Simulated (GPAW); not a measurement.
# Where the electrons go in TiS

TiS (space group P6₃/mmc, No. 194), with a = 3.268 Å and c = 6.440 Å. Plotted is the PBE density from GPAW (a 450 eV cutoff and 7 × 7 × 3 k-points) minus the superposed densities of free spherical atoms, in a plane that holds the shortest Ti–S distance. The geometry is the one relaxed with PBE. Red marks more electrons than in the free atoms, blue fewer; grey discs hide the 0.65 Å about each nucleus in or near the plane.

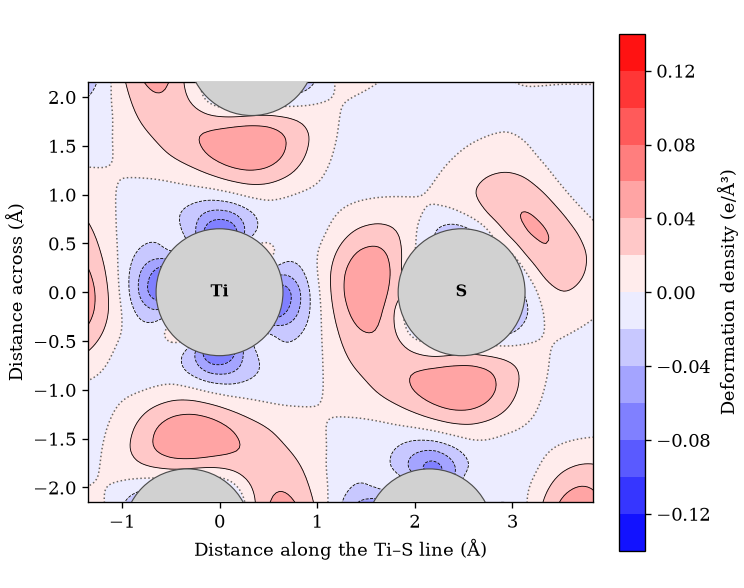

Ti and S are 2.48 Å apart. Along the line between them the deformation density peaks 0.93 Å from S, at 0.063 e/Å³; halfway it is 0.037 e/Å³. Counted over the region closer to an atom than to any other, the charges are S −0.11 e and Ti +0.11 e (positive where electrons were lost). Charges counted in this way are much smaller than oxidation numbers. The run says nothing on whether this crystal structure is the stable one.

Unless a measurement is named, the values are calculated.

Cost of the run (GPAW, SCF and density, PBE, TiS, 4 atoms, k-mesh 7×7×3, cutoff 450 eV): 12 s of wall time on 4 MPI ranks of Arm Neoverse N1, shared host.
